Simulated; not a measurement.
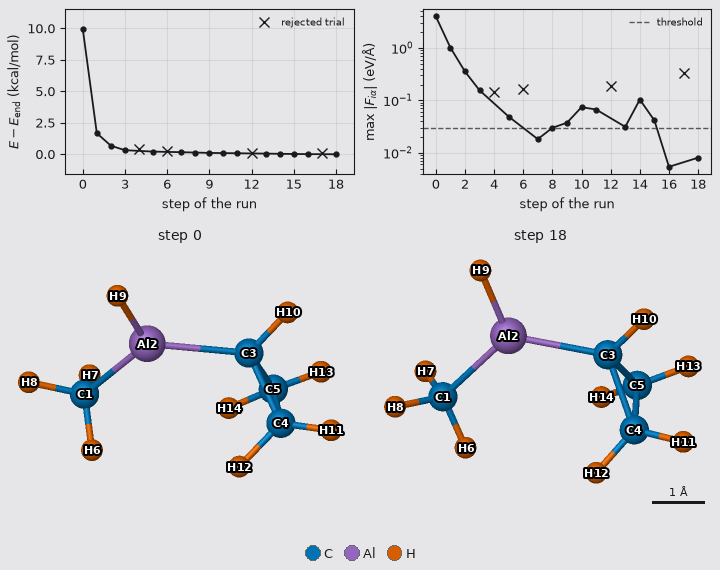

First and last geometry of a relaxation of C$_{4}$H$_{9}$Al (coarse preliminary run), with the history of the run. Style: ball-and-stick. Shown from a free direction.

The start comes from a force field.

The calculation used an electronic-structure code, RKS PBE-D4/def2-SVP. Set-up: force threshold 0.03 eV/Å; at most 200 steps.

Q: What do the curves and the structures tell?

A: It converged. After 14 accepted moves (18 points after the start) the energy has fallen by 9.97 kcal/mol. Largest force component: 4 eV/Å at the start, 0.0081 eV/Å at the end. The line search rejected the trial steps at points 4, 6, 12, 17 of the run, counted from 0. The forces were under the threshold at step 7 (counted from 0), but the run went on from there. The atom that moves furthest after the best rigid fit is H9 (0.70 Å). Largest moves by element: H 0.70 Å, C 0.19 Å, Al 0.18 Å. Some distances before and after: C3–H10 1.157 → 1.105 Å, C3–C4 1.488 → 1.535 Å, C4–H11 1.056 → 1.102 Å, C1–Al2 1.931 → 1.970 Å. Among the angles between lasting bonds that change: H13–C5–H14 122.2° → 113.4°, C5–C4–H12 110.8° → 118.4°, C3–C4–H12 111.8° → 118.9°. Among other motions, torsion angles change about C1–Al2 by about 40°, Al2–C3 by about 25°. The run took 26 s on 4 threads of Arm Neoverse V1, with other jobs on the host.
